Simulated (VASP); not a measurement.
# Electron bands of BAs(110)

BAs(110) as a slab 14 Å thick, with a = 3.406 Å and b = 4.817 Å in the plane. The plot shows bands computed with PBE in VASP (a plane-wave cutoff of 360 eV and 7 × 5 × 1 k-points). Dots are the computed points. Zero is the top of the valence band.

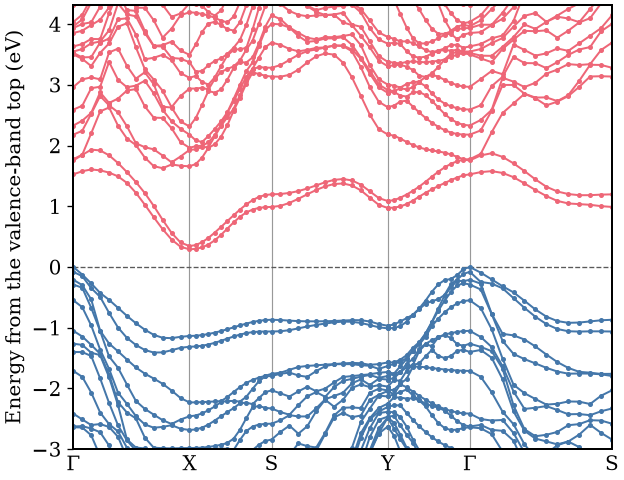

On the lines shown, the highest filled state is at Γ, the lowest empty one at X. That makes an indirect gap of 0.29 eV. Vertical transitions start at 1.43 eV, at X. A slab this thin needn't have the gap of the bulk. The run leaves out spin–orbit coupling, which splits some of these bands by up to a few tenths of an eV.

Cost of the run (VASP, SCF and bands, PBE, BAs, 18 atoms, k-mesh 7×5×1, cutoff 360 eV): 1.9 min of wall time on 4 MPI ranks of AMD EPYC 9R14 (Zen 4), shared host.
